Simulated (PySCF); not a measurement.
# Run report: C5H12Si2, spin–spin coupling calculation

C5H12Si2, computed with PBE0/IGLO-II indirect spin-spin coupling, non-relativistic, IEF-PCM benzene (PySCF 2.14.0).

The geometry comes from this level: GFN2-xTB. It belongs to a series of runs on one base structure; here: solvent benzene; PBE0/IGLO-II; conv 1e-07; aux def2-qzvpp-jkfit.

Figures and captions count atoms from 1; the log counts them from 0 in places.

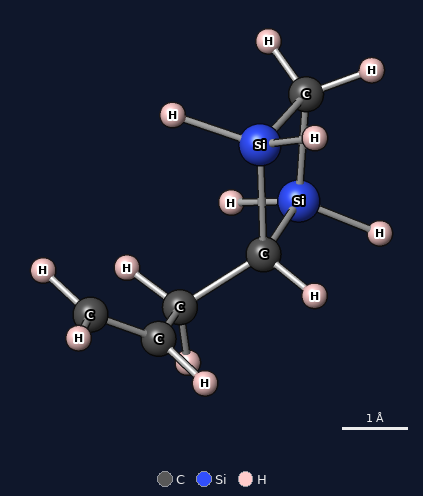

The input geometry (ball-and-stick view, seen at a tilt). Bond lengths as drawn: C–C 1.32 to 1.53 Å, C–H 1.08 to 1.10 Å, C–Si 1.92 to 1.93 Å and H–Si 1.46 to 1.47 Å.

Summary:

```csv
quantity,value
outcome,converged
total energy,−776.241551 hartree
HOMO,−7.27 eV
LUMO,0.05 eV
dipole moment,0.42 D
hardware,"1 CPU thread, shared host"
wall time,2.1 min
peak memory,1.1 GiB
```

Settings noted for this run: solvent benzene; PBE0/IGLO-II; conv 1e-07; aux def2-qzvpp-jkfit.

The input:
```
{"job": {"kind": "j", "xc": "PBE0", "basis": "IGLO-II", "solvent": "benzene", "scf": {"conv": 1e-07, "aux": "def2-qzvpp-jkfit"}}, "charge": 0, "multiplicity": 1}
C      2.851555    -0.201962     1.042787
C      2.234733    -0.273168    -0.122023
C      0.935379    -0.968735    -0.359499
C     -0.150637     0.038931    -0.741776
Si    -0.719804     1.265880     0.628916
C     -2.518268     0.705419     0.255981
Si    -1.937419    -0.641429    -0.977522
H      3.778199     0.332454     1.169213
H      2.458085    -0.686203     1.921697
H      2.653768     0.223686    -0.988676
H      0.636860    -1.512707     0.538786
H      1.058839    -1.695721    -1.169764
H      0.191781     0.571337    -1.633208
H     -0.430517     2.678759     0.371520
H     -0.266058     0.909311     1.973586
H     -3.130161     1.479348    -0.199721
H     -3.077061     0.337437     1.111855
H     -2.473153    -0.539704    -2.337877
H     -2.105926    -2.013682    -0.491736
```

The first line tells a small driver script what to run in PySCF; the rest is the geometry in Å.

Launched with:
```bash
OMP_NUM_THREADS=1 python <driver script> task.json out
```

What the program printed:
```
final grid: 144360 points
cycle   1  E = -776.1702834088  dE =  5.335e-01  |g| = 5.453e-01  |ddm| = 3.283e+00
cycle   2  E = -776.1327503576  dE =  3.753e-02  |g| = 6.397e-01  |ddm| = 8.993e-01
cycle   3  E = -776.2401248085  dE = -1.074e-01  |g| = 7.453e-02  |ddm| = 5.583e-01
cycle   4  E = -776.2412008219  dE = -1.076e-03  |g| = 3.689e-02  |ddm| = 8.516e-02
cycle   5  E = -776.2415291362  dE = -3.283e-04  |g| = 9.544e-03  |ddm| = 3.118e-02
cycle   6  E = -776.2415485221  dE = -1.939e-05  |g| = 3.233e-03  |ddm| = 8.145e-03
cycle   7  E = -776.2415511384  dE = -2.616e-06  |g| = 4.729e-04  |ddm| = 2.713e-03
cycle   8  E = -776.2415511852  dE = -4.675e-08  |g| = 1.769e-04  |ddm| = 5.497e-04
converged SCF energy = -776.2415511852

Indirect spin-spin couplings (Hz)
  i      j    bonds     total        FC       PSO       DSO        SD
  0 C    1 C    1     72.466    81.558    -9.246     0.154         -
  0 C    2 C    2      0.421     0.792    -0.338    -0.033         -
  0 C    3 C    3      3.506     3.386     0.145    -0.025         -
  0 C    4 Si   4      0.347     0.345     0.008    -0.009     0.002
  0 C    5 C    5      0.212     0.233     0.019    -0.039         -
  0 C    6 Si   4     -0.483    -0.558    -0.010     0.033     0.052
  0 C    7 H    1    145.404   144.534     0.254     0.616         -
  0 C    8 H    1    143.175   142.306     0.201     0.668         -
  0 C    9 H    2     -0.221     1.477    -1.186    -0.512         -
  0 C   10 H    3      6.273     6.593    -0.390     0.069         -
  0 C   11 H    3      6.239     6.365     0.260    -0.386         -
  0 C   14 H    5      0.490     0.446    -0.163     0.207         -
  1 C    2 C    1     40.203    41.404    -1.435     0.234         -
  1 C    3 C    2     -3.202    -2.942    -0.326     0.066         -
  1 C    4 Si   3     -2.715    -2.721     0.004    -0.023     0.025
  1 C    5 C    4      0.151     0.123     0.072    -0.044         -
  1 C    6 Si   3    -10.501   -10.349    -0.101     0.029    -0.079
  1 C    7 H    2     -2.545    -0.751    -1.278    -0.516         -
  1 C    8 H    2     -3.203    -1.302    -1.424    -0.477         -
  1 C    9 H    1    141.661   140.916    -0.166     0.911         -
  1 C   10 H    2     -4.673    -4.330    -0.284    -0.060         -
  1 C   11 H    2     -7.311    -7.210    -0.047    -0.053         -
  1 C   12 H    3      3.928     3.926    -0.206     0.208         -
  1 C   17 H    4      0.604     0.630     0.161    -0.186         -
  1 C   18 H    4     -0.299    -0.282     0.120    -0.137         -
  2 C    3 C    1     26.983    26.923    -0.208     0.269         -
  2 C    4 Si   2      3.298     3.107     0.165    -0.016     0.042
  2 C    5 C    3      4.080     4.109     0.007    -0.037         -
  2 C    6 Si   2      2.426     2.267     0.133    -0.017     0.042
  2 C    7 H    3     11.901    12.006     0.340    -0.445         -
  2 C    8 H    3      7.816     7.955    -0.189     0.051         -
  2 C    9 H    2      3.383     3.553    -0.008    -0.162         -
  2 C   10 H    1    120.395   118.893     0.452     1.050         -
  2 C   11 H    1    120.479   118.912     0.583     0.984         -
  2 C   12 H    2     -6.376    -6.521     0.088     0.057         -
  2 C   13 H    3      1.374     1.444     0.169    -0.239         -
  2 C   14 H    3      2.773     2.743    -0.090     0.119         -
  2 C   15 H    4     -0.931    -0.875     0.248    -0.304         -
  2 C   16 H    4      1.556     1.603     0.125    -0.172         -
  2 C   17 H    3      1.277     1.338     0.152    -0.213         -
  2 C   18 H    3      3.258     3.198    -0.081     0.141         -
  3 C    4 Si   1    -40.282   -39.077     0.409    -0.126    -1.488
  3 C    5 C    2     12.651    12.722    -0.121     0.050         -
  3 C    6 Si   1    -36.217   -34.975     0.369    -0.123    -1.488
  3 C    7 H    4     -1.999    -2.021     0.228    -0.207         -
  3 C    8 H    4     -2.001    -2.003     0.063    -0.061         -
  3 C    9 H    3      2.960     2.910    -0.068     0.118         -
  3 C   10 H    2     -1.961    -2.023    -0.028     0.089         -
  3 C   11 H    2     -5.691    -5.815     0.081     0.043         -
  3 C   12 H    1    114.097   112.010     0.900     1.188         -
  3 C   13 H    2      3.123     3.140     0.136    -0.153         -
  3 C   14 H    2      1.879     1.855     0.155    -0.131         -
  3 C   15 H    3      2.120     2.204     0.100    -0.184         -
  3 C   16 H    3      5.298     5.418     0.150    -0.270         -
  3 C   17 H    2      3.237     3.253     0.143    -0.159         -
  3 C   18 H    2      2.532     2.520     0.146    -0.134         -
  4 Si   5 C    1    -34.731   -33.720     0.466    -0.101    -1.376
  4 Si   6 Si   2    -14.191   -14.143    -0.229     0.008     0.172
  4 Si  10 H    3     -4.049    -4.064     0.053    -0.083     0.045
  4 Si  11 H    3    -16.342   -16.260    -0.256     0.247    -0.073
  4 Si  12 H    2      7.419     7.647    -0.071     0.024    -0.181
  4 Si  13 H    1   -185.596  -186.108     1.001    -0.280    -0.208
  4 Si  14 H    1   -186.487  -186.978     1.014    -0.309    -0.214
  4 Si  15 H    2      7.728     7.969    -0.112     0.091    -0.220
  4 Si  16 H    2      6.708     6.932    -0.102     0.103    -0.226
  4 Si  17 H    3     -6.566    -6.804    -0.055     0.252     0.041
  4 Si  18 H    3     -1.182    -1.416    -0.008     0.193     0.049
  5 C    6 Si   1    -35.603   -34.777     0.598    -0.099    -1.325
  5 C   10 H    4      0.155     0.174     0.010    -0.029         -
  5 C   11 H    4     -0.501    -0.466     0.231    -0.266         -
  5 C   12 H    3      1.257     1.326     0.113    -0.182         -
  5 C   13 H    2      3.149     3.178     0.202    -0.231         -
  5 C   14 H    2      2.822     2.849     0.162    -0.188         -
  5 C   15 H    1    114.486   112.285     1.327     0.874         -
  5 C   16 H    1    116.327   114.180     1.280     0.866         -
  5 C   17 H    2      3.111     3.147     0.206    -0.243         -
  5 C   18 H    2      2.661     2.691     0.181    -0.210         -
  6 Si   7 H    5     -0.299    -0.265    -0.142     0.158    -0.050
  6 Si   8 H    5      0.156     0.145    -0.072     0.075     0.008
  6 Si   9 H    4      0.230     0.339    -0.153     0.128    -0.083
  6 Si  10 H    3     -2.369    -2.400     0.061    -0.075     0.046
  6 Si  11 H    3     -5.446    -5.507     0.078    -0.041     0.024
  6 Si  12 H    2      7.539     7.789    -0.088     0.032    -0.193
  6 Si  13 H    3     -6.435    -6.668    -0.060     0.252     0.041
  6 Si  14 H    3     -1.079    -1.308    -0.010     0.190     0.049
  6 Si  15 H    2      7.806     8.014    -0.093     0.098    -0.213
  6 Si  16 H    2      7.121     7.335    -0.092     0.108    -0.231
  6 Si  17 H    1   -183.610  -184.118     0.978    -0.264    -0.206
  6 Si  18 H    1   -183.359  -183.847     0.972    -0.283    -0.201
  7 H    8 H    2     -3.200    -3.255     3.449    -3.393         -
  7 H    9 H    3     10.105    10.579     0.131    -0.605         -
  7 H   10 H    4     -0.428    -0.243     1.366    -1.550         -
  7 H   11 H    4     -1.946    -1.793     1.432    -1.585         -
  7 H   14 H    6      0.155     0.127     0.179    -0.151         -
  8 H    9 H    3     15.158    15.778     2.602    -3.221         -
  8 H   10 H    4     -0.385    -0.497    -1.685     1.797         -
  8 H   11 H    4     -2.404    -2.264     0.997    -1.136         -
  8 H   14 H    6      0.483     0.249    -1.156     1.390         -
  8 H   17 H    6     -0.152    -0.001     0.638    -0.788         -
  9 H   10 H    3      9.488     9.666     2.499    -2.677         -
  9 H   11 H    3      4.342     4.363     0.277    -0.298         -
 10 H   11 H    2    -12.724   -12.823     1.844    -1.745         -
 10 H   12 H    3     12.938    13.006     2.327    -2.395         -
 10 H   13 H    4     -0.333    -0.033     1.013    -1.313         -
 10 H   17 H    4     -0.350    -0.063     0.978    -1.265         -
 11 H   12 H    3      4.266     4.224    -0.027     0.070         -
 11 H   13 H    4      1.091     1.275     1.154    -1.338         -
 11 H   14 H    4     -0.521    -0.426     1.057    -1.151         -
 11 H   15 H    5     -0.189    -0.019     1.045    -1.215         -
 12 H   13 H    3      3.408     3.391    -0.291     0.309         -
 12 H   14 H    3      3.211     3.582     1.496    -1.868         -
 12 H   15 H    4      2.154     2.289     0.433    -0.567         -
 12 H   16 H    4     -2.059    -1.782     1.545    -1.822         -
 12 H   17 H    3      3.621     3.600    -0.264     0.286         -
 12 H   18 H    3      3.026     3.387     1.496    -1.857         -
 13 H   14 H    2      8.609     9.168     1.289    -1.848         -
 13 H   15 H    3      4.218     4.243    -0.075     0.050         -
 13 H   16 H    3      2.014     2.347     1.347    -1.680         -
 13 H   17 H    4      2.028     2.260     0.667    -0.899         -
 14 H   15 H    3      3.586     3.947     1.493    -1.854         -
 14 H   16 H    3      4.377     4.389    -0.142     0.130         -
 14 H   18 H    4      0.636     0.777     0.312    -0.453         -
 15 H   16 H    2    -18.554   -18.904     2.290    -1.941         -
 15 H   17 H    3      4.168     4.200    -0.047     0.015         -
 15 H   18 H    3      3.595     3.963     1.539    -1.907         -
 16 H   17 H    3      2.035     2.372     1.370    -1.706         -
 16 H   18 H    3      4.271     4.295    -0.085     0.061         -
 17 H   18 H    2      9.146     9.705     1.349    -1.908         -
```

Hardware: one thread of Arm Neoverse N1. The machine was shared with other jobs.
